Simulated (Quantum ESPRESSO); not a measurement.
# Strain and the band edges of Rb3SeF (invented, antiperovskite type)

Wanted: volume and shear deformation potentials of Rb3SeF (invented, antiperovskite type), with elastic constants from the same runs. The cell was relaxed beforehand at this level; its volume lies 23.5 % under that of the starting entry.

Program: Quantum ESPRESSO 7.5. Level of theory: DFT PBEsol, scalar-relativistic, plane waves, GBRV ultrasoft pseudopotentials. Results are calculated unless marked as measured.

**1. The structure**

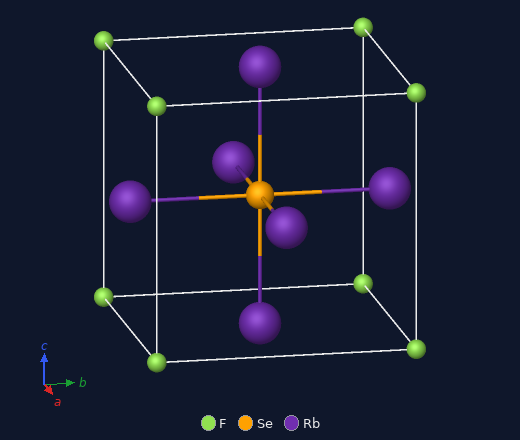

The starting structure, seen slightly off an axis (fluorine green, selenium orange, rubidium purple). Some periodic images of atoms are drawn too.

**2. Ground state**

The self-consistent density of the unstrained cell, on which its band runs build.

The input, scf.in:

```
 &control
    calculation='scf',
    prefix='x',
    outdir='./tmp',
    pseudo_dir='./pseudo',
    tprnfor=.true.,
    tstress=.true.,
 /
 &system
    ibrav=0,
    nat=5,
    ntyp=3,
    ecutwfc=45.0,
    ecutrho=270.0,
    occupations='fixed',
    nbnd=22,
 /
 &electrons
    conv_thr=1.0d-12,
    mixing_beta=0.7,
    electron_maxstep=100,
 /
ATOMIC_SPECIES
 F      18.9984  F.upf
 Se     78.9710  Se.upf
 Rb     85.4678  Rb.upf
CELL_PARAMETERS angstrom
     6.402488798    0.000000000    0.000000000
     0.000000000    6.402488798    0.000000000
     0.000000000    0.000000000    6.402488798
ATOMIC_POSITIONS crystal
 F      0.000000000   0.000000000   0.000000000
 Se     0.500000000   0.500000000   0.500000000
 Rb     0.500000000   0.500000000   0.000000000
 Rb     0.500000000   0.000000000   0.500000000
 Rb     0.000000000   0.500000000   0.500000000
K_POINTS automatic
 4 4 4 0 0 0
```

Command:

```bash
$ OMP_NUM_THREADS=1 mpirun -n 4 pw.x -nk 4 -in scf.in > scf.out
```

Output:

```text
Program PWSCF v.7.5

     This program is part of the open-source Quantum ESPRESSO suite
     for quantum simulation of materials; please cite
         "P. Giannozzi et al., J. Phys.:Condens. Matter 21 395502 (2009);
         "P. Giannozzi et al., J. Phys.:Condens. Matter 29 465901 (2017);
         "P. Giannozzi et al., J. Chem. Phys. 152 154105 (2020);
     in publications or presentations arising from this work. More details at

     Message from routine setup:
[...]
Total force =     0.000000     Total SCF correction =     0.000000

     Computing stress (Cartesian axis) and pressure

     negative rho (up, down):  2.130E-01 0.000E+00
          total   stress  (Ry/bohr**3)                   (kbar)     P=        0.00
[...]
0.00000000   0.00000003   0.00000000            0.00        0.00        0.00
   0.00000000   0.00000000   0.00000003            0.00        0.00        0.00

     Writing all to output data dir ./tmp/x.save/ :
     XML data file, charge density, pseudopotentials, collected wavefunctions

   JOB DONE.
[key lines of the parts left out:]
!    total energy              =    -251.47023611 Ry
convergence has been achieved in  13 iterations
```

Run time: 25 s. Hardware: 4 MPI ranks of Arm Neoverse V2, shared host; peak memory 0.25 GiB.

Numbers from this step:

- free energy: -3421.4269 eV
- energy per atom: -684.2854 eV
- volume per atom: 52.49 Å³
- pressure: 0 GPa
- gap on the ground-state mesh: 1.592 eV

At this level the gap is 1.59 eV on the k-mesh of the self-consistent run, which can miss the band edges.

**3. Effective masses**

The curvature is taken from levels at small steps around each extremum, in 13 directions and at two step lengths.

The input, bands.in:

```
 &control
  verbosity = 'high'
    calculation='bands',
    prefix='x',
    outdir='./tmp',
    pseudo_dir='./pseudo',
 /
 &system
  nbnd = 31
    ibrav=0,
    nat=5,
    ntyp=3,
    ecutwfc=45.0,
    ecutrho=270.0,
    occupations='fixed',
 /
 &electrons
  diago_full_acc = .true.
  diago_thr_init = 1.0d-9
    conv_thr=1.0d-12,
    mixing_beta=0.7,
    electron_maxstep=100,
 /
ATOMIC_SPECIES
 F      18.9984  F.upf
 Se     78.9710  Se.upf
 Rb     85.4678  Rb.upf
CELL_PARAMETERS angstrom
     6.402488798    0.000000000    0.000000000
     0.000000000    6.402488798    0.000000000
     0.000000000    0.000000000    6.402488798
ATOMIC_POSITIONS crystal
 F      0.000000000   0.000000000   0.000000000
 Se     0.500000000   0.500000000   0.500000000
 Rb     0.500000000   0.500000000   0.000000000
 Rb     0.500000000   0.000000000   0.500000000
 Rb     0.000000000   0.500000000   0.500000000
K_POINTS crystal
 106
   0.000000000  0.000000000  0.000000000 1
   0.008151902  0.000000000  0.000000000 1
   0.000000000  0.008151902  0.000000000 1
   0.000000000  0.000000000  0.008151902 1
   0.005764265  0.005764265  0.000000000 1
   0.005764265 -0.005764265  0.000000000 1
   0.005764265  0.000000000  0.005764265 1
   0.005764265  0.000000000 -0.005764265 1
      [... 98 more points cut here ...]
```

Command:

```bash
$ OMP_NUM_THREADS=1 mpirun -n 4 pw.x -nk 4 -in bands.in > bands.out
```

Output:

```text
[banner, memory and clock lines left out]
Program PWSCF v.7.5

     Atomic positions and unit cell read from directory:
     ./tmp/x.save/

     Message from routine setup:
     using ibrav=0 with symmetry is DISCOURAGED, use correct ibrav instead

     G-vector sticks info

     bravais-lattice index     =            0
     lattice parameter (alat)  =      12.0990  a.u.
     unit-cell volume          =    1771.1000 (a.u.)^3
     number of atoms/cell      =            5
     number of atomic types    =            3
     number of electrons       =        40.00
[...]
5.1960   5.1960   7.3067   7.3093   7.3093   7.8088   7.9907

          k = 0.0000 0.0000 0.0082 (  9045 PWs)   bands (ev):

[...]
5.1960   5.1960   7.3067   7.3093   7.3093   7.8088   7.9907

     [... levels at further points cut ...]
          k = 0.0176-0.0176-0.0176 (  9045 PWs)   bands (ev):

[...]
-9.9176  -9.9173  -9.7603  -9.7494  -9.7494  -9.3996   0.3743   0.3743
     0.3743   0.9965   0.9976   0.9976   2.6009   4.8912   4.8912   5.1983
     5.1985   5.1985   7.2816   7.3050   7.3050   7.8356   7.9833

     XML data file, pseudopotentials, collected wavefunctions
```

Run time: 2.4 min. Hardware: 4 MPI ranks; peak memory 0.17 GiB; 9.5 min of CPU time.

This step gave:

- gap: 1.592 eV
- least direct gap at the extrema: 1.592 eV

Principal masses from central differences at 0.008 and 0.03 1/Å; none where several bands meet, where no mass tensor could be fitted or where the gap at the point is too small for a parabola; 0.04 and 0.08 1/Å away from Γ, extrapolated to zero step, since the plane-wave count jumps with k. Band extrema:

| band | point | k1 | k2 | k3 | valleys in the zone | degeneracy | E - E_VBM (eV) | direct gap there (eV) | m1 (m_e) | m2 (m_e) | m3 (m_e) | DOS mass of one valley (m_e) | conductivity mass (m_e) | non-parabolicity (1/eV) |
| --- | --- | --- | --- | --- | --- | --- | --- | --- | --- | --- | --- | --- | --- | --- |
| conduction | Γ | 0 | 0 | 0 | 1 | 1 | 1.592 | 1.592 | 0.47 | 0.47 | 0.47 | 0.47 | 0.47 | - |
| valence | Γ | 0 | 0 | 0 | 1 | 3 | 0 | 1.592 | - | - | - | - | - | - |

The refined gap is 1.592 eV, within a few meV of the value on the ground-state mesh. The valence top is threefold here, which spin–orbit coupling would split.

**4. Ground state of the strained cell: uniform, +1 %**

Uniform scaling of the cell gives the volume potentials and the stiffness against it.

The cell differs from the one that the last finished run ended in (a 6.402 → 6.467 Å, b 6.402 → 6.467 Å, c 6.402 → 6.467 Å).

Changes to scf.in since step 2:

```diff
@@ -18,3 +18,3 @@
  &electrons
-    conv_thr=1.0d-12,
+    conv_thr=1.0d-10,
     mixing_beta=0.7,
@@ -27,5 +27,5 @@
 CELL_PARAMETERS angstrom
-     6.402488798    0.000000000    0.000000000
-     0.000000000    6.402488798    0.000000000
-     0.000000000    0.000000000    6.402488798
+     6.466513686    0.000000000    0.000000000
+     0.000000000    6.466513686    0.000000000
+     0.000000000    0.000000000    6.466513686
 ATOMIC_POSITIONS crystal
```

Command:

```bash
$ OMP_NUM_THREADS=1 mpirun -n 4 pw.x -nk 4 -in scf.in > scf.out
```

Output:

```text
[banner, memory and clock lines left out]
Program PWSCF v.7.5

     Message from routine setup:
     using ibrav=0 with symmetry is DISCOURAGED, use correct ibrav instead

     G-vector sticks info

     bravais-lattice index     =            0
     lattice parameter (alat)  =      12.2199  a.u.
     unit-cell volume          =    1824.7661 (a.u.)^3
     number of atoms/cell      =            5
     number of atomic types    =            3
     number of electrons       =        40.00
[...]
atom    5 type  3   force =     0.00000000    0.00000000    0.00000000

     Total force =     0.000000     Total SCF correction =     0.000000

     Computing stress (Cartesian axis) and pressure

     negative rho (up, down):  2.126E-01 0.000E+00
          total   stress  (Ry/bohr**3)                   (kbar)     P=       -2.78
[...]
0.00000000  -0.00001893   0.00000000            0.00       -2.78        0.00
   0.00000000   0.00000000  -0.00001893            0.00        0.00       -2.78

     XML data file, charge density, pseudopotentials, collected wavefunctions
[key lines of the parts left out:]
!    total energy              =    -251.46972393 Ry
convergence has been achieved in  12 iterations
```

It took 24 s on 4 MPI ranks; peak memory 0.26 GiB; 97 s of CPU time.

The run ends at a pressure of -0.28 GPa.

**5. Strained cell: uniform, +1 %**

The levels at the band extrema in this cell.

The input, bands.in:

```
 &control
  verbosity = 'high'
    calculation='bands',
    prefix='x',
    outdir='./tmp',
    pseudo_dir='./pseudo',
 /
 &system
  nbnd = 29
    ibrav=0,
    nat=5,
    ntyp=3,
    ecutwfc=45.0,
    ecutrho=270.0,
    occupations='fixed',
 /
 &electrons
  diago_full_acc = .true.
  diago_thr_init = 1.0d-9
    conv_thr=1.0d-10,
    mixing_beta=0.7,
    electron_maxstep=100,
 /
ATOMIC_SPECIES
 F      18.9984  F.upf
 Se     78.9710  Se.upf
 Rb     85.4678  Rb.upf
CELL_PARAMETERS angstrom
     6.466513686    0.000000000    0.000000000
     0.000000000    6.466513686    0.000000000
     0.000000000    0.000000000    6.466513686
ATOMIC_POSITIONS crystal
 F      0.000000000   0.000000000   0.000000000
 Se     0.500000000   0.500000000   0.500000000
 Rb     0.500000000   0.500000000   0.000000000
 Rb     0.500000000   0.000000000   0.500000000
 Rb     0.000000000   0.500000000   0.500000000
K_POINTS crystal
 2
   0.000000000  0.000000000  0.000000000 1
   0.000000000  0.000000000  0.000000000 1
```

Command:

```bash
$ OMP_NUM_THREADS=1 mpirun -n 4 pw.x -nk 4 -in bands.in > bands.out
```

Output:

```text
[banner, memory and clock lines left out]
Program PWSCF v.7.5

     Atomic positions and unit cell read from directory:
     ./tmp/x.save/

     Message from routine setup:
     using ibrav=0 with symmetry is DISCOURAGED, use correct ibrav instead

     Message from routine divide_et_impera:
     suboptimal parallelization: some nodes have no k-points

     G-vector sticks info

     bravais-lattice index     =            0
     lattice parameter (alat)  =      12.2199  a.u.
     unit-cell volume          =    1824.7661 (a.u.)^3
     number of atoms/cell      =            5
[...]
-25.9462 -25.9290 -25.9290 -17.8923 -10.1762 -10.1762 -10.1762 -10.1042
   -10.1042 -10.1042  -9.9326  -9.9326  -9.9326  -9.5266   0.2935   0.2935
     0.2935   0.8356   0.8356   0.8356   2.4463   4.7295   4.7295   5.0631
     5.0631   5.0631   7.0682   7.0682   7.0682

          k = 0.0000 0.0000 0.0000 (  9315 PWs)   bands (ev):

   -25.9462 -25.9290 -25.9290 -17.8923 -10.1762 -10.1762 -10.1762 -10.1042
   -10.1042 -10.1042  -9.9326  -9.9326  -9.9326  -9.5266   0.2935   0.2935
     0.2935   0.8356   0.8356   0.8356   2.4463   4.7295   4.7295   5.0631
     5.0631   5.0631   7.0682   7.0682   7.0682

     XML data file, pseudopotentials, collected wavefunctions
```

Elapsed: 5.1 s, on 4 MPI ranks; peak memory 0.18 GiB.

From the highest filled level of the list; bands 1 to 20 are filled. Levels at the listed points:

| k1 | k2 | k3 | band 18 (eV) | band 19 (eV) | band 20 (eV) | band 21 (eV) | band 22 (eV) | band 23 (eV) |
| --- | --- | --- | --- | --- | --- | --- | --- | --- |
| 0 | 0 | 0 | 0 | 0 | 0 | 1.611 | 3.894 | 3.894 |
| 0 | 0 | 0 | 0 | 0 | 0 | 1.611 | 3.894 | 3.894 |

**6. Ground state of the strained cell: uniform, -1 %**

The same strain reversed: the difference of the two runs gives the linear term.

The cell differs from the one that the last finished run ended in (a 6.467 → 6.338 Å, b 6.467 → 6.338 Å, c 6.467 → 6.338 Å).

Changes to scf.in since step 4:

```diff
@@ -27,5 +27,5 @@
 CELL_PARAMETERS angstrom
-     6.466513686    0.000000000    0.000000000
-     0.000000000    6.466513686    0.000000000
-     0.000000000    0.000000000    6.466513686
+     6.338463910    0.000000000    0.000000000
+     0.000000000    6.338463910    0.000000000
+     0.000000000    0.000000000    6.338463910
 ATOMIC_POSITIONS crystal
```

Command:

```bash
$ OMP_NUM_THREADS=1 mpirun -n 4 pw.x -nk 4 -in scf.in > scf.out
```

Output:

```text
[banner, memory and clock lines left out]
Program PWSCF v.7.5

     Message from routine setup:
     using ibrav=0 with symmetry is DISCOURAGED, use correct ibrav instead

     G-vector sticks info

     bravais-lattice index     =            0
     lattice parameter (alat)  =      11.9780  a.u.
     unit-cell volume          =    1718.4966 (a.u.)^3
     number of atoms/cell      =            5
     number of atomic types    =            3
     number of electrons       =        40.00
[...]
atom    5 type  3   force =     0.00000000    0.00000000    0.00000000

     Total force =     0.000000     Total SCF correction =     0.000000

     Computing stress (Cartesian axis) and pressure

     negative rho (up, down):  2.131E-01 0.000E+00
          total   stress  (Ry/bohr**3)                   (kbar)     P=        3.22
[...]
0.00000000   0.00002190   0.00000000            0.00        3.22        0.00
   0.00000000   0.00000000   0.00002190            0.00        0.00        3.22

     XML data file, charge density, pseudopotentials, collected wavefunctions
[key lines of the parts left out:]
!    total energy              =    -251.46966574 Ry
convergence has been achieved in  10 iterations
```

Elapsed: 20 s, on 4 MPI ranks; peak memory 0.24 GiB; 79 s of CPU time.

The run ends at a pressure of 0.32 GPa.

**7. Strained cell: uniform, -1 %**

Changes to bands.in since step 5:

```diff
@@ -28,5 +28,5 @@
 CELL_PARAMETERS angstrom
-     6.466513686    0.000000000    0.000000000
-     0.000000000    6.466513686    0.000000000
-     0.000000000    0.000000000    6.466513686
+     6.338463910    0.000000000    0.000000000
+     0.000000000    6.338463910    0.000000000
+     0.000000000    0.000000000    6.338463910
 ATOMIC_POSITIONS crystal
```

Command:

```bash
$ OMP_NUM_THREADS=1 mpirun -n 4 pw.x -nk 4 -in bands.in > bands.out
```

Output:

```text
[banner, memory and clock lines left out]
Program PWSCF v.7.5

     Atomic positions and unit cell read from directory:
     ./tmp/x.save/

     Message from routine setup:
     using ibrav=0 with symmetry is DISCOURAGED, use correct ibrav instead

     Message from routine divide_et_impera:
     suboptimal parallelization: some nodes have no k-points

     G-vector sticks info

     bravais-lattice index     =            0
     lattice parameter (alat)  =      11.9780  a.u.
     unit-cell volume          =    1718.4966 (a.u.)^3
     number of atoms/cell      =            5
[...]
-25.5656 -25.5428 -25.5428 -17.7283  -9.8259  -9.8259  -9.8259  -9.7248
    -9.7248  -9.7248  -9.5602  -9.5602  -9.5602  -9.2924   0.4596   0.4596
     0.4596   1.1777   1.1777   1.1777   2.7467   5.0534   5.0534   5.3329
     5.3329   5.3329   7.5598   7.5598   7.5598

          k = 0.0000 0.0000 0.0000 (  8733 PWs)   bands (ev):

   -25.5656 -25.5428 -25.5428 -17.7283  -9.8259  -9.8259  -9.8259  -9.7248
    -9.7248  -9.7248  -9.5602  -9.5602  -9.5602  -9.2924   0.4596   0.4596
     0.4596   1.1777   1.1777   1.1777   2.7467   5.0534   5.0534   5.3329
     5.3329   5.3329   7.5598   7.5598   7.5598

     XML data file, pseudopotentials, collected wavefunctions
```

Run time: 4.7 s. Hardware: 4 MPI ranks; peak memory 0.17 GiB; 18 s of CPU time.

From the highest filled level of the list; bands 1 to 20 are filled. Levels at the listed points:

| k1 | k2 | k3 | band 18 (eV) | band 19 (eV) | band 20 (eV) | band 21 (eV) | band 22 (eV) | band 23 (eV) |
| --- | --- | --- | --- | --- | --- | --- | --- | --- |
| 0 | 0 | 0 | 0 | 0 | 0 | 1.569 | 3.876 | 3.876 |
| 0 | 0 | 0 | 0 | 0 | 0 | 1.569 | 3.876 | 3.876 |

**8. Ground state of the strained cell: along z, +1 %**

A stretch along z lowers the symmetry: it can split degenerate edges and shift valleys on the z axis against those on x and y.

The cell differs from the one that the last finished run ended in (a 6.338 → 6.402 Å, b 6.338 → 6.402 Å, c 6.338 → 6.467 Å).

Changes to scf.in since step 6:

```diff
@@ -27,5 +27,5 @@
 CELL_PARAMETERS angstrom
-     6.338463910    0.000000000    0.000000000
-     0.000000000    6.338463910    0.000000000
-     0.000000000    0.000000000    6.338463910
+     6.402488798    0.000000000    0.000000000
+     0.000000000    6.402488798    0.000000000
+     0.000000000    0.000000000    6.466513686
 ATOMIC_POSITIONS crystal
```

Command:

```bash
$ OMP_NUM_THREADS=1 mpirun -n 4 pw.x -nk 4 -in scf.in > scf.out
```

Output:

```text
[banner, memory and clock lines left out]
Program PWSCF v.7.5

     Message from routine setup:
     using ibrav=0 with symmetry is DISCOURAGED, use correct ibrav instead

     G-vector sticks info

     bravais-lattice index     =            0
     lattice parameter (alat)  =      12.0990  a.u.
     unit-cell volume          =    1788.8110 (a.u.)^3
     number of atoms/cell      =            5
     number of atomic types    =            3
     number of electrons       =        40.00
[...]
atom    5 type  3   force =     0.00000000    0.00000000    0.00000000

     Total force =     0.000000     Total SCF correction =     0.000000

     Computing stress (Cartesian axis) and pressure

     negative rho (up, down):  2.129E-01 0.000E+00
          total   stress  (Ry/bohr**3)                   (kbar)     P=       -0.95
[...]
0.00000000  -0.00000059   0.00000000            0.00       -0.09        0.00
   0.00000000   0.00000000  -0.00001810            0.00        0.00       -2.66

     XML data file, charge density, pseudopotentials, collected wavefunctions
[key lines of the parts left out:]
!    total energy              =    -251.47007581 Ry
convergence has been achieved in  10 iterations
```

Wall time 26 s (4 MPI ranks); peak memory 0.26 GiB.

The run ends at a pressure of -0.09 GPa.

**9. Strained cell: along z, +1 %**

Changes to bands.in since step 7:

```diff
@@ -28,5 +28,5 @@
 CELL_PARAMETERS angstrom
-     6.338463910    0.000000000    0.000000000
-     0.000000000    6.338463910    0.000000000
-     0.000000000    0.000000000    6.338463910
+     6.402488798    0.000000000    0.000000000
+     0.000000000    6.402488798    0.000000000
+     0.000000000    0.000000000    6.466513686
 ATOMIC_POSITIONS crystal
```

Command:

```bash
$ OMP_NUM_THREADS=1 mpirun -n 4 pw.x -nk 4 -in bands.in > bands.out
```

Output:

```text
[banner, memory and clock lines left out]
Program PWSCF v.7.5

     Atomic positions and unit cell read from directory:
     ./tmp/x.save/

     Message from routine setup:
     using ibrav=0 with symmetry is DISCOURAGED, use correct ibrav instead

     Message from routine divide_et_impera:
     suboptimal parallelization: some nodes have no k-points

     G-vector sticks info

     bravais-lattice index     =            0
     lattice parameter (alat)  =      12.0990  a.u.
     unit-cell volume          =    1788.8110 (a.u.)^3
     number of atoms/cell      =            5
[...]
-25.8385 -25.7998 -25.7886 -17.8394 -10.0663 -10.0663 -10.0553  -9.9851
    -9.9851  -9.9665  -9.8245  -9.8033  -9.8033  -9.4510   0.3458   0.3477
     0.3477   0.9180   0.9592   0.9592   2.5439   4.8120   4.8589   5.1487
     5.1487   5.1565   7.1876   7.2486   7.2486

          k = 0.0000 0.0000 0.0000 (  9111 PWs)   bands (ev):

   -25.8385 -25.7998 -25.7886 -17.8394 -10.0663 -10.0663 -10.0553  -9.9851
    -9.9851  -9.9665  -9.8245  -9.8033  -9.8033  -9.4510   0.3458   0.3477
     0.3477   0.9180   0.9592   0.9592   2.5439   4.8120   4.8589   5.1487
     5.1487   5.1565   7.1876   7.2486   7.2486

     XML data file, pseudopotentials, collected wavefunctions
```

Run time: 4.9 s. Hardware: 4 MPI ranks; peak memory 0.17 GiB.

From the highest filled level of the list; bands 1 to 20 are filled. Levels at the listed points:

| k1 | k2 | k3 | band 18 (eV) | band 19 (eV) | band 20 (eV) | band 21 (eV) | band 22 (eV) | band 23 (eV) |
| --- | --- | --- | --- | --- | --- | --- | --- | --- |
| 0 | 0 | 0 | -0.0413 | 0 | 0 | 1.585 | 3.853 | 3.9 |
| 0 | 0 | 0 | -0.0413 | 0 | 0 | 1.585 | 3.853 | 3.9 |

(Part 1 of 2 ends here.)

[Launcher and loader lines and one remark on files are left out of these logs.]

[Logs are printed without paths, hosts, clocks, repeated set-up lines and the standing remarks that a program may print on its own settings, such as how far it seeks lower states.]

[Hosts, paths, dates, database ids (printed as entryN), source tags and the programs' standing remarks are cut or masked in the printed files.]
